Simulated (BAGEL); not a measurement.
**H3S+ (sulfonium): levels of theory compared**

We compute a comparison of 5 runs (B3LYP/6-31G*, B3LYP/def2-TZVPPD, PBE0/def2-TZVPPD, CASPT2(8,7)/6-31G*, RI-MP2/def2-TZVPPD) of H3S+ (sulfonium). 

Program for the calculation: BAGEL 1.2.2.

2 further runs of the same task are left out: 2 that didn't finish.

## (1) The system as given

H3S+ has 4 atoms, charge +1, and is taken as a singlet. SMILES: `[SH3+]`. The shape is that of a GFN2-xTB optimisation.

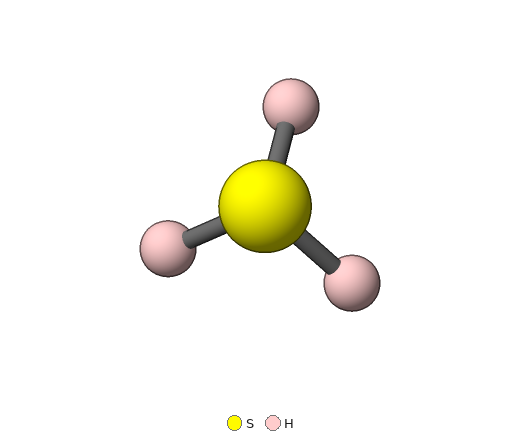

Viewed from a chosen angle; sulfur yellow, hydrogen pink.

## (2) The energy at B3LYP/6-31G(d) (density fitting with qzvpp-jkfit, spherical functions) (run 1)

calc.json

```json
{ "bagel" : [

{
  "title" : "molecule",
  "basis" : "6-31gs.json",
  "df_basis" : "qzvpp-jkfit",
  "angstrom" : true,
  "geometry" : [
    { "atom" : "S", "xyz" : [       0.301620,      -0.100910,      -0.445950 ] },
    { "atom" : "H", "xyz" : [       0.848020,       0.280920,       0.734350 ] },
    { "atom" : "H", "xyz" : [      -0.494150,      -1.037930,       0.125030 ] },
    { "atom" : "H", "xyz" : [      -0.655500,       0.857920,      -0.413440 ] }
  ]
},

{
  "title" : "ks",
  "xc_func" : "b3lyp",
  "charge" : 1
},

{
  "title" : "print",
  "file" : "orbitals.molden",
  "orbitals" : true
}

]}
```

The basis set 6-31G* is read from a file made from the Basis Set Exchange's data (not shown).

Launch:

```bash
BAGEL_NUM_THREADS=1 BAGEL calc.json > calc.out
```

Standard output:

```text
* using 1 threads per process

  ===============================================================
  ===============================================================

  *** Geometry ***

  { "atom" : "S", "xyz" : [      0.569979,     -0.190692,     -0.842723 ] },
  { "atom" : "H", "xyz" : [      1.602526,      0.530862,      1.387720 ] },
  { "atom" : "H", "xyz" : [     -0.933808,     -1.961403,      0.236272 ] },
  { "atom" : "H", "xyz" : [     -1.238715,      1.621234,     -0.781288 ] },

  Number of auxiliary basis functions:      182

  Since a DF basis is specified, we compute 2- and 3-index integrals:
    o Being stored without compression. Storage requirement is 0.001 GB

  Number of basis functions:       24
  Number of electrons      :       19

    * METHOD: MOLECULE                             0.02

  *** Kohn-Sham DFT ***

    * Removing 4701 points whose weight is below 1.00e-10
    * Grid points: 54923

  === Nuclear Repulsion ===
    19.5431508050

       - DIIS with orbital gradients will be used.

  === KS iteration (b3lyp / 6-31gs.json) ===
      0       -395.98820331          0.10220809           0.05
      1       -398.04168078          0.11680767           0.04
      2       -398.78596098          0.08826090           0.03
      3       -399.65513132          0.00904456           0.03
      4       -399.65835295          0.00238660           0.03
      5       -399.65858921          0.00015630           0.03
      6       -399.65859203          0.00001959           0.03
      7       -399.65859206          0.00000041           0.03
      8       -399.65859206          0.00000006           0.03
      9       -399.65859206          0.00000002           0.03
     10       -399.65859206          0.00000000           0.03
    * SCF iteration converged.

    * Permanent dipole moment:
           (    0.400152,    -0.133879,    -0.591691) a.u.

    * METHOD: KS                                   0.47

    * METHOD: PRINT                                0.00

  ===============================================================
```

It took 0.64 s on 1 thread of Arm Neoverse V2, shared host; peak memory 0.1 GiB.

## (3) The energy at B3LYP/def2-TZVPPD (density fitting with qzvpp-jkfit) (run 2)

input.json

```json
{ "bagel": [

{
  "title": "molecule",
  "basis": "def2-tzvppd.json",
  "df_basis": "qzvpp-jkfit",
  "angstrom": true,
  "geometry": [
    { "atom": "S", "xyz": [       0.301620,      -0.100910,      -0.445950 ] },
    { "atom": "H", "xyz": [       0.848020,       0.280920,       0.734350 ] },
    { "atom": "H", "xyz": [      -0.494150,      -1.037930,       0.125030 ] },
    { "atom": "H", "xyz": [      -0.655500,       0.857920,      -0.413440 ] }
  ]
},

{
  "title": "ks",
  "xc_func": "b3lyp",
  "charge": 1
},

{
  "title": "print",
  "file": "orbitals.molden",
  "orbitals": true
}

]}
```

The basis set def2-TZVPPD is read from a file made from the Basis Set Exchange's data (not shown).

Launch:

```bash
BAGEL_NUM_THREADS=1 BAGEL input.json > input.out
```

Standard output:

```text
* using 1 threads per process

  ===============================================================
  ===============================================================

  *** Geometry ***

  { "atom" : "S", "xyz" : [      0.569979,     -0.190692,     -0.842723 ] },
  { "atom" : "H", "xyz" : [      1.602526,      0.530862,      1.387720 ] },
  { "atom" : "H", "xyz" : [     -0.933808,     -1.961403,      0.236272 ] },
  { "atom" : "H", "xyz" : [     -1.238715,      1.621234,     -0.781288 ] },

  Number of auxiliary basis functions:      182

  Since a DF basis is specified, we compute 2- and 3-index integrals:
    o Being stored without compression. Storage requirement is 0.015 GB

  Number of basis functions:      102
  Number of electrons      :       19

    * METHOD: MOLECULE                             0.04

  *** Kohn-Sham DFT ***

    * Removing 4701 points whose weight is below 1.00e-10
    * Grid points: 54923

  === Nuclear Repulsion ===
    19.5431508050

       - DIIS with orbital gradients will be used.

  === KS iteration (b3lyp / def2-tzvppd.json) ===
      0       -345.03725537          0.23645643           0.12
      1       -309.30833020          0.41850395           0.12
      2       -373.31077498          0.16948240           0.12
[... 10 lines of this table left out ...]
     13       -399.70698342          0.00000001           0.12
    * SCF iteration converged.

    * Permanent dipole moment:
           (    0.320515,    -0.107216,    -0.474013) a.u.

    * METHOD: KS                                   1.94

    * METHOD: PRINT                                0.02

  ===============================================================
```

Run time: 2.2 s. Hardware: 1 thread of Arm Neoverse V2, shared host; peak memory 0.27 GiB.

Run 3 isn't shown in full; the table further down has it.

## (4) The energy at CASPT2(8,7)/6-31G(d) (density fitting with qzvpp-jkfit, spherical functions) (run 4)

calc.json

```json
{ "bagel": [

{
  "title": "molecule",
  "basis": "6-31gs.json",
  "df_basis": "qzvpp-jkfit",
  "angstrom": "true",
  "geometry": [
    { "atom": "S", "xyz": [       0.301620,      -0.100910,      -0.445950 ] },
    { "atom": "H", "xyz": [       0.848020,       0.280920,       0.734350 ] },
    { "atom": "H", "xyz": [      -0.494150,      -1.037930,       0.125030 ] },
    { "atom": "H", "xyz": [      -0.655500,       0.857920,      -0.413440 ] }
  ]
},

{ "title": "hf", "charge": 1 },

{ "title": "casscf", "nstate": 1, "nact": 7, "nclosed": 5, "charge": 1, "maxiter": 200, "natocc": "true" },

{ "title": "print", "file": "orbitals.molden", "orbitals": "true" },

{ "title": "smith", "method": "caspt2", "ms": "true", "xms": "true", "sssr": "true", "shift": 0.0, "ncore": 5 }

]}
```

The basis set 6-31G* is read from a file made from the Basis Set Exchange's data (not shown).

Launch:

```bash
BAGEL_NUM_THREADS=1 BAGEL calc.json > calc.out
```

Standard output:

```text
* using 1 threads per process

  ===============================================================
  ===============================================================

  *** Geometry ***

  { "atom" : "S", "xyz" : [      0.569979,     -0.190692,     -0.842723 ] },
  { "atom" : "H", "xyz" : [      1.602526,      0.530862,      1.387720 ] },
  { "atom" : "H", "xyz" : [     -0.933808,     -1.961403,      0.236272 ] },
  { "atom" : "H", "xyz" : [     -1.238715,      1.621234,     -0.781288 ] },

[... 23 lines left out ...]
    * SCF iteration converged.
[... 1 line left out ...]
    * Permanent dipole moment:
[... 22 lines left out ...]
    * Second-order optimization converged. *
[... 11 lines left out ...]
     * ci vector, state   0, <S^2> = 0.0000
[... 17 lines left out ...]
    * Zeroth order energy : state  0       -7.7656139862

    * CASPT2 iteration is performed using redundant basis

      ---- iteration ----

        0    -0.07880949     0.01219828      0.02
        1    -0.07957128     0.00098804      0.02
        2    -0.07958062     0.00007859      0.02
        3    -0.07958067     0.00001017      0.02
        4    -0.07958067     0.00000094      0.02

      -------------------

    * CASPT2 energy : state  0     -399.0739897686
        reference weight              0.9709897795

    * METHOD: SMITH                                0.32

  ===============================================================
```

Wall time 0.82 s (1 thread of Arm Neoverse V2, shared host).

## (5) A single-point energy at RI-MP2/def2-TZVPPD (density fitting with qzvpp-jkfit) (run 5)

Edit input.json of step 3 so:

```diff
@@ -16,4 +16,3 @@
 {
-  "title": "ks",
-  "xc_func": "b3lyp",
+  "title": "hf",
   "charge": 1
@@ -22,5 +21,5 @@
 {
-  "title": "print",
-  "file": "orbitals.molden",
-  "orbitals": true
+  "title": "mp2",
+  "charge": 1,
+  "ncore": 5
 }
```

The basis set def2-TZVPPD is read from a file made from the Basis Set Exchange's data (not shown).

Launch:

```bash
BAGEL_NUM_THREADS=1 BAGEL input.json > input.out
```

Standard output:

```text
* using 1 threads per process

  ===============================================================
  ===============================================================

  *** Geometry ***

  { "atom" : "S", "xyz" : [      0.569979,     -0.190692,     -0.842723 ] },
  { "atom" : "H", "xyz" : [      1.602526,      0.530862,      1.387720 ] },
  { "atom" : "H", "xyz" : [     -0.933808,     -1.961403,      0.236272 ] },
  { "atom" : "H", "xyz" : [     -1.238715,      1.621234,     -0.781288 ] },

[... 23 lines left out ...]
    * SCF iteration converged.
[... 1 line left out ...]
    * Permanent dipole moment:
[... 2 lines left out ...]
    * METHOD: HF                                   0.16

  *** RHF ***

  === Nuclear Repulsion ===
    19.5431508050

      * DIIS with orbital gradients will be used.

  === RHF iteration (def2-tzvppd.json) ===
      0       -398.98979365          0.00000000           0.01
    * SCF iteration converged.

    * Permanent dipole moment:
           (    0.333086,    -0.111418,    -0.492608) a.u.

  === DF-MP2 calculation ===

    * freezing 5 orbitals
    * 3-index integral transformation done
    * assembly done

      MP2 correlation energy:   -0.1876978260      0.00

      MP2 total energy:       -399.1774914798

    * METHOD: MP2                                  0.03

  ===============================================================
```

Run time: 0.4 s. Hardware: 1 thread of Arm Neoverse V2, shared host.

## (6) All runs side by side

```tsv
run	level	iteration cap	active rule	energy (Eh)	HOMO energy (eV)	LUMO energy (eV)	HOMO–LUMO gap (eV)	wall time
1	B3LYP/6-31G* (density fitting with qzvpp-jkfit, spherical functions)	–	–	-399.658592	-17.97	-7.25	10.72	0.64 s
2	B3LYP/def2-TZVPPD (density fitting with qzvpp-jkfit)	–	–	-399.706983	-17.99	-7.44	10.55	2.2 s
3	PBE0/def2-TZVPPD (density fitting with qzvpp-jkfit)	–	–	-399.542993	-18.25	-7.13	11.12	2.1 s
4	CASPT2(8,7)/6-31G* (density fitting with qzvpp-jkfit, spherical functions)	200	valence	-399.073990	–	–	–	0.82 s
5	RI-MP2/def2-TZVPPD (density fitting with qzvpp-jkfit)	–	–	-399.177491	–	–	–	0.4 s
```

## (7) Summary of results

| quantity | value |
| --- | --- |
| run 5: total energy | -399.17749 Eh |
| run 5: correlation energy (5 core orbitals frozen) | -187.7 mEh |

What this shows: Over runs 1, 2, 3 the HOMO–LUMO gap runs from 10.55 eV (B3LYP/def2-TZVPPD) to 11.12 eV (PBE0/def2-TZVPPD). Totals of different functionals can't be ranked against each other. All runs together took 6.1 s, the longest 2.2 s.
